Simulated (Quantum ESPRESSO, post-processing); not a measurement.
# AlP/GaP(110) interfaces, stepped through the in-plane cubic lattice constant, part 10 of 10

What law, if any, do the results for AlP/GaP(110) interfaces follow against the in-plane cubic lattice constant?

Quantum ESPRESSO 7.5; plane-wave DFT, PBE, GBRV ultrasoft pseudopotentials.

So far. Step 25 (Variable-cell relaxation, 5.55 Å):  The last row is no step: it is a fresh SCF in the final cell with a new plane-wave basis, +0 meV from the row before.

The structure was built from a prototype and need not be the compound's stable phase.

**26. SCF with pw.x, 5.55 Å**

m7.bulk.in reads:

```
&control
  prefix = 'm7.bulk'
  outdir = './out'
  pseudo_dir = './pseudo'
  calculation = 'scf'
  tprnfor = .true.
/
&system
  ibrav = 0
  nat = 4
  ntyp = 2
  ecutwfc = 40
  ecutrho = 200
  occupations = 'smearing'
  smearing = 'fd'
  degauss = 0.002
  nbnd = 28
/
&electrons
  conv_thr = 1e-09
  mixing_beta = 0.4
  electron_maxstep = 120
/
ATOMIC_SPECIES
  Ga  69.7230  ga_pbe_v1.4.uspp.F.UPF
  P   30.9738  p_pbe_v1.5.uspp.F.UPF
CELL_PARAMETERS angstrom
  5.55000000000000 0.00000000000000 0.00000000000000
  0.00000000000000 3.92444263600000 0.00000000000000
  0.00000000000000 0.00000000000000 3.88339329100000
ATOMIC_POSITIONS crystal
  Ga  0.000668593400 0.000000000000 0.000000000000
  P   0.249331448500 0.500000000000 0.000000000000
  Ga  0.500668510600 0.500000000000 0.500000000000
  P   0.749331447500 0.000000000000 0.500000000000
K_POINTS automatic
  6 8 8 0 0 0
```

The run is started by

```bash
> OMP_NUM_THREADS=1 mpirun -n 4 pw.x -nk 4 -in m7.bulk.in > m7.bulk.out
```

What it wrote:

```text
[banner, memory and clock lines left out]
Program PWSCF v.7.5 starts
[...]
Message from routine setup:
[...]
number of electrons       =        48.00
     number of Kohn-Sham states=           28
     kinetic-energy cutoff     =      40.0000  Ry
     charge density cutoff     =     200.0000  Ry
[...]
number of k points=   100  Fermi-Dirac smearing, width (Ry)=  0.0020
[...]
Dense  grid:    27259 G-vectors     FFT dimensions: (  48,  36,  36)
[...]
Starting wfcs are   32 randomized atomic wfcs
[...]
estimated scf accuracy    <      13.83781760 Ry
[...]
estimated scf accuracy    <       1.73702991 Ry
[...]
estimated scf accuracy    <       0.18783889 Ry
[...]
estimated scf accuracy    <       0.00860219 Ry
[...]
estimated scf accuracy    <       0.00038820 Ry
[...]
estimated scf accuracy    <       0.00043887 Ry
[...]
estimated scf accuracy    <       0.00000168 Ry
[...]
estimated scf accuracy    <       0.00000487 Ry
[...]
estimated scf accuracy    <       0.00000004 Ry
[...]
estimated scf accuracy    <       0.00000001 Ry
[...]
the Fermi energy is     7.9342 ev
!    total energy              =    -861.84211921 Ry
     estimated scf accuracy    <          2.8E-10 Ry
     smearing contrib. (-TS)   =      -0.00000000 Ry
     internal energy E=F+TS    =    -861.84211921 Ry
[...]
one-electron contribution =    -802.10815605 Ry
     hartree contribution      =     417.01334170 Ry
     xc contribution           =    -108.92246663 Ry
     ewald contribution        =    -367.82483823 Ry
     convergence has been achieved in  11 iterations
[...]
Total force =     0.000160     Total SCF correction =     0.000006
[...]
```

Wall time 31 s (4 MPI ranks of Arm Neoverse V2, shared host); peak memory 0.42 GiB; 2.1 min of CPU time.

This step gave:

| Property | Result |
| --- | --- |
| free energy | -11725.9594 eV |
| Fermi energy | 7.934 eV |
| valence top, on the run's zero | 7.203 eV |
| conduction bottom, on the run's zero | 8.619 eV |
| gap by band count | 1.415 eV |

**27. SCF with pw.x, 5.55 Å**

System of this step: AlP/GaP(110) superlattice, 6 + 6 layers, a = 5.55 Å in the plane. The cell holds 24 atoms: 6 Al, 12 P and 6 Ga. Cell: a = 5.550 Å, b = 3.924 Å, c = 23.305 Å, α = 90.0°, β = 90.0°, γ = 90.0°. The structure's axis is c.

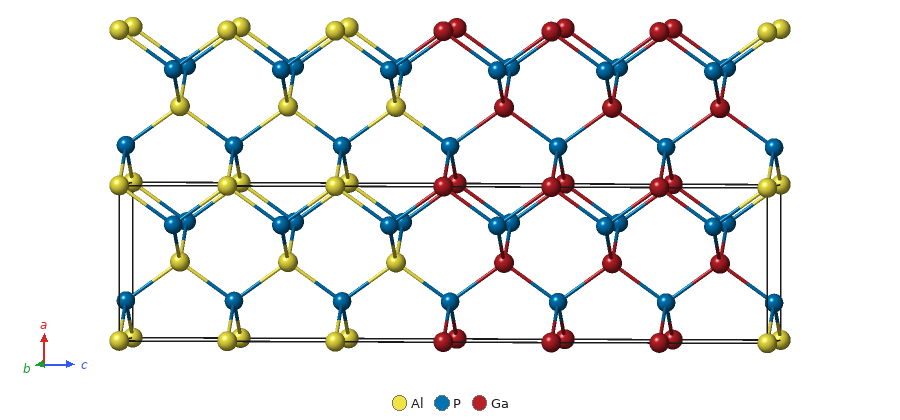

The cell of this step (aluminium yellow, phosphorus blue, gallium red). 2×1×1 cells are drawn. Some periodic images of atoms are drawn too.

m7.scf.in reads:

```
&control
  prefix = 'm7.scf'
  outdir = './out'
  pseudo_dir = './pseudo'
  calculation = 'scf'
  tprnfor = .true.
/
&system
  ibrav = 0
  nat = 24
  ntyp = 3
  ecutwfc = 40
  ecutrho = 200
  occupations = 'smearing'
  smearing = 'fd'
  degauss = 0.002
/
&electrons
  conv_thr = 1e-08
  mixing_beta = 0.4
  electron_maxstep = 160
  mixing_mode = 'TF'
  mixing_ndim = 12
/
ATOMIC_SPECIES
  Al  26.9815  al_pbe_v1.uspp.F.UPF
  P   30.9738  p_pbe_v1.5.uspp.F.UPF
  Ga  69.7230  ga_pbe_v1.4.uspp.F.UPF
CELL_PARAMETERS angstrom
  5.55000000000000 0.00000000000000 0.00000000000000
  0.00000000000000 3.92444263600000 0.00000000000000
  0.00000000000000 0.00000000000000 23.30479239300000
ATOMIC_POSITIONS crystal
  Al  0.000700012500 0.000000000000 0.000000000000
  P   0.249299952200 0.500000000000 0.000000000000
  Al  0.500700009000 0.500000000000 0.083349183603
  P   0.749300026300 0.000000000000 0.083349183603
  Al  0.000700012500 0.000000000000 0.166698367207
  P   0.249299952200 0.500000000000 0.166698367207
  Al  0.500700009000 0.500000000000 0.250047550810
  P   0.749300026300 0.000000000000 0.250047550810
  Al  0.000700012500 0.000000000000 0.333396734413
  P   0.249299952200 0.500000000000 0.333396734413
  Al  0.500700009000 0.500000000000 0.416745918016
  P   0.749300026300 0.000000000000 0.416745918016
  Ga  0.000668593400 0.000000000000 0.500095101620
  P   0.249331448500 0.500000000000 0.500095101620
  Ga  0.500668510600 0.500000000000 0.583412584683
  P   0.749331447500 0.000000000000 0.583412584683
  Ga  0.000668593400 0.000000000000 0.666730067746
  P   0.249331448500 0.500000000000 0.666730067746
  Ga  0.500668510600 0.500000000000 0.750047550810
  P   0.749331447500 0.000000000000 0.750047550810
  Ga  0.000668593400 0.000000000000 0.833365033873
  P   0.249331448500 0.500000000000 0.833365033873
  Ga  0.500668510600 0.500000000000 0.916682516937
  P   0.749331447500 0.000000000000 0.916682516937
K_POINTS automatic
  4 6 1 0 0 0
```

The run is started by

```bash
> OMP_NUM_THREADS=1 mpirun -n 4 pw.x -nk 2 -in m7.scf.in > m7.scf.out
```

What it wrote:

```text
[banner, memory and clock lines left out]
Program PWSCF v.7.5 starts
[...]
Message from routine setup:
[...]
number of electrons       =       192.00
     number of Kohn-Sham states=          115
     kinetic-energy cutoff     =      40.0000  Ry
     charge density cutoff     =     200.0000  Ry
[...]
number of k points=    12  Fermi-Dirac smearing, width (Ry)=  0.0020
[...]
Dense  grid:   163545 G-vectors     FFT dimensions: (  48,  36, 200)
[...]
Starting wfcs are  144 randomized atomic wfcs
[...]
negative rho (up, down):  4.117E-04 0.000E+00
[...]
estimated scf accuracy    <    1843.88001952 Ry
[...]
negative rho (up, down):  8.171E-01 0.000E+00
[...]
estimated scf accuracy    <    1174.87803386 Ry
[...]
negative rho (up, down):  3.225E-01 0.000E+00
[...]
estimated scf accuracy    <      17.61999363 Ry
[...]
negative rho (up, down):  7.194E-03 0.000E+00
[...]
estimated scf accuracy    <       7.18946850 Ry
[...]
negative rho (up, down):  6.712E-03 0.000E+00
[...]
estimated scf accuracy    <      33.60685239 Ry
[...]
negative rho (up, down):  2.749E-03 0.000E+00
[...]
estimated scf accuracy    <      21.99826203 Ry
[...]
negative rho (up, down):  2.766E-02 0.000E+00
[...]
estimated scf accuracy    <       3.88247700 Ry
[...]
negative rho (up, down):  1.344E-02 0.000E+00
[...]
estimated scf accuracy    <       1.46216800 Ry
[...]
negative rho (up, down):  2.432E-03 0.000E+00
[...]
estimated scf accuracy    <       1.06280992 Ry
[...]
estimated scf accuracy    <       0.61316382 Ry
[...]
estimated scf accuracy    <       0.28280060 Ry
[...]
negative rho (up, down):  2.340E-05 0.000E+00
[...]
estimated scf accuracy    <       0.18712168 Ry
[...]
negative rho (up, down):  6.398E-06 0.000E+00
[...]
estimated scf accuracy    <       0.08523707 Ry
[...]
estimated scf accuracy    <       0.05091954 Ry
[...]
estimated scf accuracy    <       0.02546173 Ry
[...]
estimated scf accuracy    <       0.01385679 Ry
[...]
estimated scf accuracy    <       0.00215206 Ry
[...]
estimated scf accuracy    <       0.00007336 Ry
[...]
estimated scf accuracy    <       0.00006928 Ry
[...]
estimated scf accuracy    <       0.00000408 Ry
[...]
estimated scf accuracy    <       0.00000065 Ry
[...]
estimated scf accuracy    <       0.00000082 Ry
[...]
estimated scf accuracy    <       0.00000011 Ry
[...]
estimated scf accuracy    <       0.00000010 Ry
[...]
estimated scf accuracy    <       0.00000003 Ry
[...]
estimated scf accuracy    <       0.00000002 Ry
[...]
estimated scf accuracy    <       0.00000001 Ry
[...]
the Fermi energy is     6.8878 ev
!    total energy              =   -2719.42726366 Ry
     estimated scf accuracy    <          7.1E-09 Ry
     smearing contrib. (-TS)   =      -0.00000000 Ry
     internal energy E=F+TS    =   -2719.42726366 Ry
[...]
one-electron contribution =   -5214.75141053 Ry
     hartree contribution      =    2672.65830124 Ry
     xc contribution           =    -388.01789596 Ry
     ewald contribution        =     210.68374160 Ry
     convergence has been achieved in  28 iterations
[...]
Total force =     0.006296     Total SCF correction =     0.000501
[...]
```

The job ended after 6.9 min (4 MPI ranks; peak memory 1.5 GiB; 28 min of CPU time).

This step gave:

- free energy: -36999.6928 eV
- Fermi energy: 6.888 eV

**28. The line-up**

This step gave:

| Property | Result |
| --- | --- |
| mean potential in the stack, first crystal | 2.096 eV |
| valence top over the bulk's mean potential, first crystal | 3.618 eV |
| conduction bottom over the bulk's mean potential, first crystal | 5.218 eV |
| slope of the running mean in the stack, first crystal | 2.49e-4 eV/Å |
| period along the stack, first crystal | 3.885 Å |
| mean potential in the stack, second crystal | 1.942 eV |
| valence top over the bulk's mean potential, second crystal | 4.239 eV |
| conduction bottom over the bulk's mean potential, second crystal | 5.655 eV |
| slope of the running mean in the stack, second crystal | -2.45e-4 eV/Å |
| period along the stack, second crystal | 3.883 Å |

**29. The series side by side**

The series in one table:

| the in-plane cubic lattice constant | valence offset (eV) | conduction offset (eV) | gap of the second crystal on the mesh (eV) | period of the second crystal (Å) |
| --- | --- | --- | --- | --- |
| 5.43 Å | 0.4693 | 0.4745 | 1.442 | 3.926 |
| 5.447 Å | 0.4705 | 0.4721 | 1.488 | 3.919 |
| 5.464 Å | 0.4741 | 0.4544 | 1.512 | 3.913 |
| 5.481 Å | 0.4779 | 0.4384 | 1.534 | 3.907 |
| 5.499 Å | 0.475 | 0.4216 | 1.557 | 3.901 |
| 5.516 Å | 0.4773 | 0.3771 | 1.537 | 3.894 |
| 5.533 Å | 0.4747 | 0.3315 | 1.476 | 3.889 |
| 5.55 Å | 0.4677 | 0.2831 | 1.415 | 3.883 |

**30. Worked from the printed numbers**

For the member at 5.55: valence offset = (4.239 + 1.942) − (3.618 + 2.096) = 0.467 eV, each valence top over its crystal's mean potential plus that mean in the stack.

A least-squares line through the valence offset has a slope of 0.0114 eV per unit of the series and misses single members by up to 0.006 eV.

**31. Summary of results**

| Property | Result |
| --- | --- |
| valence offset, at 5.43 Å and at 5.55 Å | 0.47, 0.47 eV |
| conduction offset, at 5.43 Å and at 5.55 Å | 0.47, 0.28 eV |
| gap of the second crystal on the mesh, at 5.43 Å and at 5.55 Å | 1.44, 1.42 eV |
| period of the second crystal, at 5.43 Å and at 5.55 Å | 3.93, 3.88 Å |

**Reading.** The series holds 8 members (PBE, GBRV ultrasoft). From 5.43 Å to 5.55 Å the valence offset goes from 0.47 to 0.47 eV by way of 0.48 at 5.481 Å. From 5.43 Å to 5.55 Å the conduction offset falls from 0.47 to 0.28 eV. From 5.43 Å to 5.55 Å the gap of the second crystal on the mesh goes from 1.44 to 1.42 eV by way of 1.56 at 5.499 Å. From 5.43 Å to 5.55 Å the period of the second crystal stays within 0.043 Å. Interfaces are abrupt and unrelaxed; gaps of this level are too small; no spin-orbit coupling; edges are those of the mesh; strain splits the edges.

[Logs are printed without paths, hosts, clocks, repeated set-up lines and the standing remarks that a program may print on its own settings, such as how far it seeks lower states.]

[Hosts, paths, dates, database ids (printed as entryN), source tags and the programs' standing remarks are cut or masked in the printed files.]

[Maps of the electrostatic potential energy from the unnamed code leave out the sawtooth potential of an applied field or a dipole correction, so their vacuum need not be flat; planar profiles and work functions include it.]
